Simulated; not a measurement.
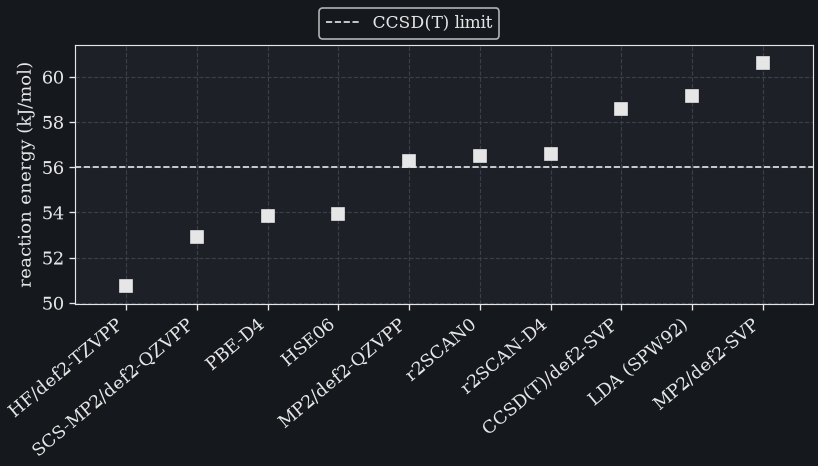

Electronic reaction energy of SiH₄SeO (O[SiH2][SeH]) + PH₃ (P) → PH₃Se (P[SeH]) + SiH₄O (O[SiH3]) (SMILES in brackets) at several levels (functionals in def2-TZVPP unless a basis is named), isolated molecules at PBE0-D4 triple-zeta geometries, minima by their frequencies, no zero-point or thermal terms. The line is frozen-core CCSD(T) at the basis limit (MP2 extrapolated from triple and quadruple zeta, plus CCSD(T) less MP2 in a smaller set). No dispersion term is added to HSE06 and r2SCAN0. The distance of SCS-MP2/def2-QZVPP, MP2/def2-QZVPP, CCSD(T)/def2-SVP and MP2/def2-SVP to the limit includes basis error.

What range do the values span, the line included?

From 50.7 kJ/mol (HF/def2-TZVPP) to 60.6 kJ/mol (MP2/def2-SVP).

Give the values.

```csv
level,kJ/mol,less CCSD(T) limit
HF/def2-TZVPP,50.7,−5.3
SCS-MP2/def2-QZVPP,52.9,−3.1
PBE-D4,53.8,−2.2
HSE06,53.9,−2.1
MP2/def2-QZVPP,56.3,0.3
r2SCAN0,56.5,0.5
r2SCAN-D4,56.6,0.6
CCSD(T)/def2-SVP,58.6,2.6
LDA (SPW92),59.1,3.1
MP2/def2-SVP,60.6,4.6
CCSD(T) limit,56.0,0.0
```

Known limits of this run: no scalar relativity up to krypton; outer-core shells are correlated without core-valence functions, which makes the correlated values less sure.
